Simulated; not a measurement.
# B2H6SSi: molecular dynamics, part 2 of 2

The plan is to follow the molecule's vibrations and see whether its bonds hold. The start is relaxed first. Runs: 150 steps of 0.5 fs at constant energy (fourth-order Milne integrator), with velocities drawn for 300 K; 150 steps of 0.5 fs under a Nosé-Hoover thermostat at 1000 K. SMILES of the start: BB([SiH3])S.

RHF/def2-SVP.

## (8) More of the same log: dynamics from the last frame of an earlier run

Output, continued, cut to the lines that bear on the results:

```text
md step    75: t =    37.50 fs  T =   565.4 K  F+E_penalty+E_count = -20110.04783725 eV  E_kin = 0.584657 eV  conserved = -20109.49740825 eV  (27 SCF iters)
[...]
md step    94: t =    47.00 fs  T =   623.6 K  F+E_penalty+E_count = -20110.09096101 eV  E_kin = 0.644873 eV  conserved = -20109.49803346 eV  (27 SCF iters)
[...]
md step   113: t =    56.50 fs  T =   536.2 K  F+E_penalty+E_count = -20109.97579065 eV  E_kin = 0.554434 eV  conserved = -20109.49655984 eV  (27 SCF iters)
[...]
md step   132: t =    66.00 fs  T =   684.8 K  F+E_penalty+E_count = -20110.09231005 eV  E_kin = 0.708172 eV  conserved = -20109.49729509 eV  (27 SCF iters)
[...]
md step   149: t =    74.50 fs  T =   732.1 K  F+E_penalty+E_count = -20110.10521053 eV  E_kin = 0.757080 eV  conserved = -20109.49669698 eV  (27 SCF iters)
[...]
Atom 1 at    -0.048285     0.280914    -0.456026 Å, force     0.398160    -0.599243    -0.623872 eV/Å
Atom 2 at     0.570948    -0.794108     1.123873 Å, force    -0.542983     0.378862     1.221366 eV/Å
Atom 3 at     0.927854     0.170165    -1.989057 Å, force     2.101958    -1.013117     0.800882 eV/Å
Atom 4 at    -1.364511     2.474017    -0.298913 Å, force    -0.164986    -0.467034     0.140630 eV/Å
Atom 5 at    -2.237904     0.894425    -1.342255 Å, force    -0.474615     0.058614     0.214619 eV/Å
Atom 6 at     0.930632     0.285949     2.089595 Å, force     0.449359    -0.145949     0.021023 eV/Å
Atom 7 at     1.599579    -1.787357     0.904694 Å, force     0.967545    -0.102932    -0.440815 eV/Å
Atom 8 at    -0.358315    -1.629594     1.907517 Å, force    -0.720741     0.084554    -0.152258 eV/Å
Atom 9 at     2.124334    -0.591196    -1.610578 Å, force    -2.395648     1.302686    -0.576853 eV/Å
Dipole moment:     0.048599    -0.058177     0.028929 e Å
Checks for a lower state left out: stability, starts, cluster_reference, orbital_swaps, neighbouring_geometries, increment
```

Run time: 2.3 min. Hardware: 1 thread of Intel Xeon 6975P-C (Granite Rapids), shared host; peak memory 0.18 GiB.

## (9) What the atoms did

The trajectory, every 11 steps (energies from step 0):

| time (fs) | T (K) | potential energy change (meV/atom) | conserved energy change (meV/atom) |
| --- | --- | --- | --- |
| 0.0 | 1000 | 0.0 | 0.00 |
| 5.5 | 508 | 51.1 | 0.23 |
| 11.0 | 625 | 39.1 | 0.12 |
| 16.5 | 650 | 37.0 | 0.21 |
| 22.0 | 335 | 70.1 | 0.38 |
| 27.5 | 467 | 56.9 | 0.29 |
| 33.0 | 754 | 28.2 | 0.19 |
| 38.5 | 473 | 58.3 | 0.23 |
| 44.0 | 575 | 48.6 | 0.06 |
| 49.5 | 526 | 55.1 | 0.17 |
| 55.0 | 602 | 48.2 | 0.01 |
| 60.5 | 885 | 20.9 | -0.03 |
| 66.0 | 685 | 44.1 | 0.16 |
| 71.5 | 630 | 51.9 | 0.11 |
| 75.0 | 757 | 40.4 | 0.22 |

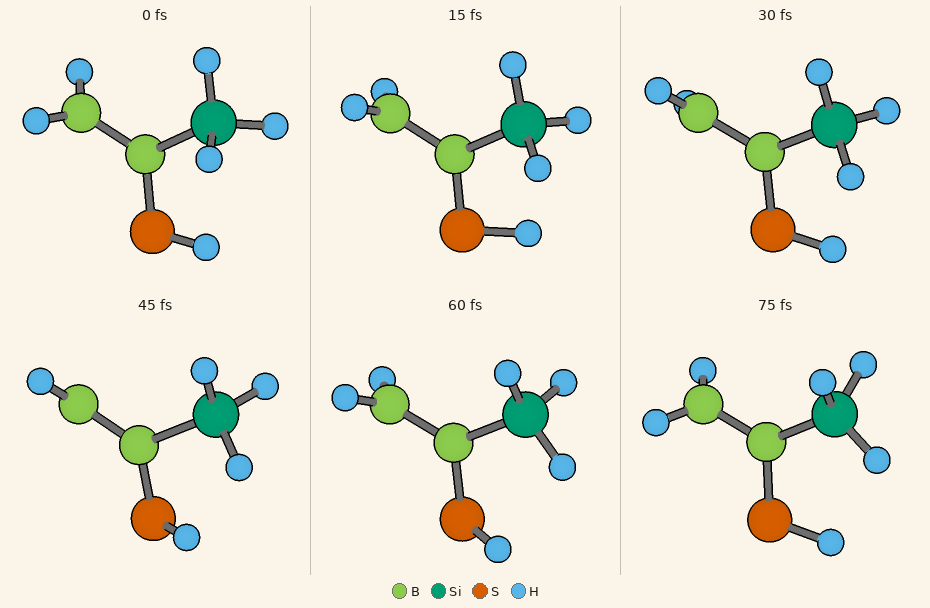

Six frames of the run, seen from a chosen angle. Sticks join atoms within a bonding distance in each frame.

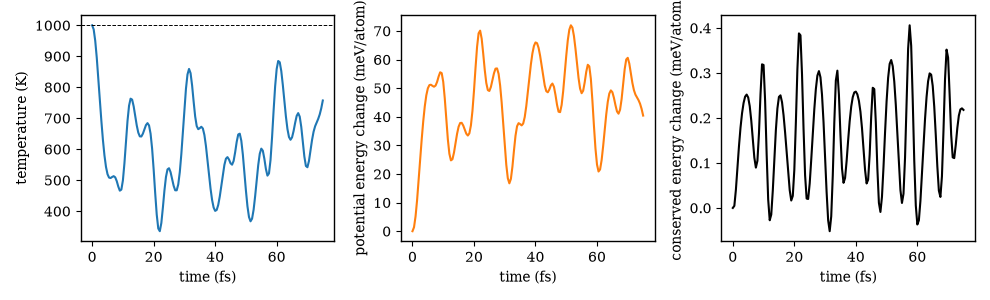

Time series of the run, each on its own scale. The dashed line is the set temperature.

## (10) Snapshots as a file

Extended XYZ, with forces in eV/Å:

```xyz
10
time_fs=9.5 T=470 dE=0.5528
B    -1.434    1.193   -0.590   -2.283    0.706   -0.605
B    -0.064    0.393   -0.574    1.785   -2.309    1.735
Si    0.550   -0.797    1.116   -0.809   -0.080    0.976
S     0.987    0.179   -1.971   -2.052    1.494   -2.356
H    -1.451    2.384   -0.457   -0.196    0.015    0.236
H    -2.474    0.585   -0.821    0.358    0.434    0.210
H     1.821   -0.220    1.661    0.078   -0.351   -0.392
H     0.590   -2.322    0.891    0.364    1.080   -0.427
H    -0.331   -0.813    2.366    0.097    0.405   -0.737
H     2.038   -0.212   -1.425    2.658   -1.394    1.360
10
time_fs=19.0 T=650 dE=0.3700
B    -1.486    1.275   -0.635    0.595   -1.176    0.652
B    -0.022    0.279   -0.491   -1.708    0.986   -0.487
Si    0.546   -0.805    1.109    1.075    0.826    0.314
S     0.982    0.177   -1.964    0.790    0.331   -0.092
H    -1.431    2.481   -0.677   -0.106   -0.233   -0.024
H    -2.556    0.692   -0.560    0.185    0.460   -0.297
H     1.870   -0.139    1.503   -0.737   -0.228    0.286
H     1.053   -2.133    0.641   -0.624   -0.061    0.320
H    -0.501   -0.733    2.199    0.614   -0.448   -0.255
H     2.137   -0.119   -1.343   -0.083   -0.458   -0.417
10
time_fs=28.0 T=487 dE=0.5501
B    -1.501    1.289   -0.642    0.714   -0.159    0.223
B    -0.076    0.224   -0.444   -0.550    1.609   -2.307
Si    0.563   -0.796    1.103    0.435    0.134   -0.229
S     0.992    0.185   -1.961    1.634   -0.729    1.405
H    -1.446    2.474   -0.877    0.552   -0.163    0.063
H    -2.637    0.985   -0.497   -0.359   -0.670   -0.014
H     1.725   -0.102    1.610    0.611    0.506    0.600
H     1.104   -2.030    0.567   -0.036   -0.906    0.020
H    -0.469   -0.918    2.087   -0.602   -0.419    0.954
H     2.240   -0.414   -1.499   -2.399    0.797   -0.716
10
time_fs=37.5 T=565 dE=0.4852
B    -1.494    1.278   -0.635    0.413    0.379   -0.834
B    -0.165    0.263   -0.534    1.591   -1.126    0.697
Si    0.594   -0.788    1.110   -1.077   -1.303    0.996
S     0.999    0.199   -1.944    0.284   -1.008   -0.016
H    -1.158    2.371   -1.010   -0.469    0.294    0.372
H    -2.637    0.986   -0.497   -0.207   -0.029    0.094
H     1.585    0.011    1.937   -0.103   -0.404   -0.694
H     1.031   -2.190    0.638    0.416    1.107    0.032
H    -0.400   -1.314    2.177    0.298    0.799   -0.701
H     1.894   -0.848   -1.670   -1.145    1.291    0.053
10
time_fs=47.0 T=624 dE=0.4420
B    -1.469    1.288   -0.676   -0.222    0.346    0.423
B    -0.157    0.243   -0.586    0.124   -0.154    1.811
Si    0.597   -0.800    1.130   -0.318    0.142   -0.210
S     0.992    0.208   -1.934   -0.741    1.455   -1.442
H    -1.172    2.448   -0.866   -0.412   -0.098    0.084
H    -2.625    0.956   -0.475    0.390    0.203   -0.348
H     1.556    0.034    1.954   -0.380   -0.106   -0.447
H     1.380   -1.966    0.613   -0.074    0.102    0.064
H    -0.424   -1.332    2.090    0.093    0.130   -0.214
H     1.387   -0.956   -1.628    1.540   -2.019    0.278
10
time_fs=56.0 T=569 dE=0.5205
B    -1.439    1.326   -0.692   -0.728   -0.419    1.111
B    -0.125    0.207   -0.520   -0.328    1.140    0.056
Si    0.588   -0.812    1.135    0.098    0.818   -1.685
S     0.983    0.203   -1.945   -0.896    0.918   -0.564
H    -1.434    2.524   -0.665    0.621    0.116   -0.187
H    -2.605    0.955   -0.664    0.489   -0.303   -0.368
H     1.450    0.128    1.809    0.170    0.861    0.782
H     1.645   -1.694    0.624   -0.232   -0.962    0.040
H    -0.480   -1.283    1.969   -0.409   -0.743    0.729
H     1.411   -0.988   -1.730    1.215   -1.425    0.086
10
time_fs=65.5 T=659 dE=0.4664
B    -1.431    1.347   -0.643    1.093   -0.798   -0.377
B    -0.105    0.238   -0.443    0.522    0.111   -1.289
Si    0.581   -0.802    1.118    0.141   -0.594    1.507
S     0.964    0.184   -1.964    0.393   -0.792   -0.061
H    -1.357    2.543   -0.552   -0.192   -0.149    0.188
H    -2.386    0.782   -1.089   -0.441    0.288    0.132
H     1.148    0.409    1.910   -0.101   -1.112   -0.301
H     1.651   -1.869    0.761   -0.696    0.977    0.252
H    -0.449   -1.543    2.022    0.724    0.692   -0.725
H     1.884   -0.898   -1.945   -1.442    1.377    0.674
10
time_fs=75.0 T=757 dE=0.4042
B    -1.375    1.303   -0.623    0.382    0.504   -0.605
B    -0.048    0.281   -0.456    0.398   -0.599   -0.624
Si    0.571   -0.794    1.124   -0.543    0.379    1.221
S     0.928    0.170   -1.989    2.102   -1.013    0.801
H    -1.365    2.474   -0.299   -0.165   -0.467    0.141
H    -2.238    0.894   -1.342   -0.475    0.059    0.215
H     0.931    0.286    2.090    0.449   -0.146    0.021
H     1.600   -1.787    0.905    0.968   -0.103   -0.441
H    -0.358   -1.630    1.907   -0.721    0.085   -0.152
H     2.124   -0.591   -1.611   -2.396    1.303   -0.577
```

Reading of run 2. Against a set 1000 K the second half averages 596 K with a spread of 122 K; 50 meV/atom has gone into potential energy, and a thermostat that acts over some 100 fs has not made it up in 75 fs. The conserved energy strays from its start by at most 0.41 meV/atom, 0.6 % of the mean kinetic energy, which is good for a step of 0.5 fs. The bonding pattern survives the run.

## (11) Results

What follows sums up all 2 parts.

```
                                     quantity                                    value
                      relaxation of the start                  5 moves, 0.166 eV lower
                                run 1: length                      150 steps of 0.5 fs
      run 1: temperature, first and last step                            300 and 158 K
              run 1: temperature, second half             mean 158 K, from 89 to 230 K
         run 1: potential energy, second half  +15 meV/atom from this run's first step
    run 1: largest change of the total energy                            0.01 meV/atom
                run 1: bonds formed or broken                                        0
                                run 2: length                      150 steps of 0.5 fs
      run 2: temperature, first and last step                           1000 and 757 K
              run 2: temperature, second half            mean 596 K, from 367 to 885 K
         run 2: potential energy, second half  +50 meV/atom from this run's first step
run 2: largest change of the conserved energy                            0.41 meV/atom
                run 2: bonds formed or broken                                        0
```

What this shows: Mean temperatures of the second halves: 158 K, 596 K. No bond formed or broke in any run. Averages from a run of 75 fs with 10 atoms are rough. The nuclei move classically, without zero-point motion, which matters most for hydrogen.
